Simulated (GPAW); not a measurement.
# In chain with an Ag atom on top of one atom: one junction, four ways to compute it

The conductance of an In chain with an Ag atom on top of one atom at zero bias, for electrons of each energy, on one geometry (GPAW), by PBE and DZP basis; PBE and SZP basis; PBE and SZ basis; LDA and DZP basis. SZ, SZP and DZP are atomic-orbital bases of growing size. The atoms stand where they were built, without relaxation. Spin–orbit coupling is left out. Both spins are treated alike.

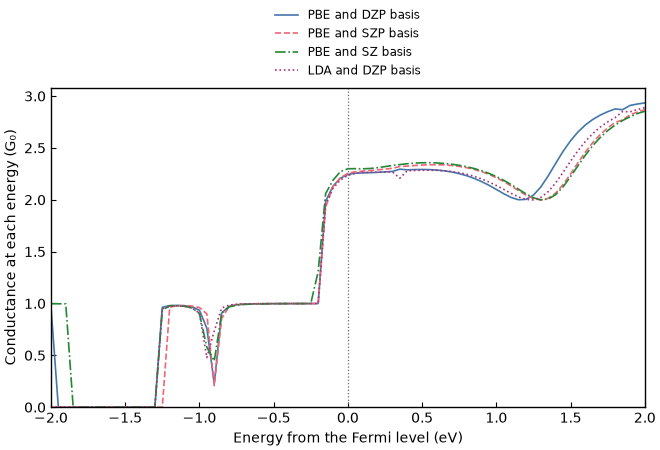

```
              run  conductance at the Fermi level (G₀ = 2e²/h)
PBE and DZP basis                                         2.24
PBE and SZP basis                                         2.25
 PBE and SZ basis                                         2.30
LDA and DZP basis                                         2.23
```

At the Fermi level the conductances lie within 3 % of each other. The largest difference from the first one anywhere in the window is 1.00 G₀. Peaks and dips narrower than the step between energies can be missed or misdrawn.

Wall times in the study that this comes from, which may hold more runs than are used here (GPAW, transmission, In11Ag, 12 atoms, k-mesh 1×1×3, transverse mesh 1×1), all on 1 thread of Arm Neoverse V1, shared host:

| level | basis | wall time |
| --- | --- | --- |
| PBE, LCAO | dzp | 62 s |
| PBE, LCAO | szp(dzp) | 48 s |
| PBE, LCAO | sz(dzp) | 32 s |
| LDA, LCAO | dzp | 50 s |
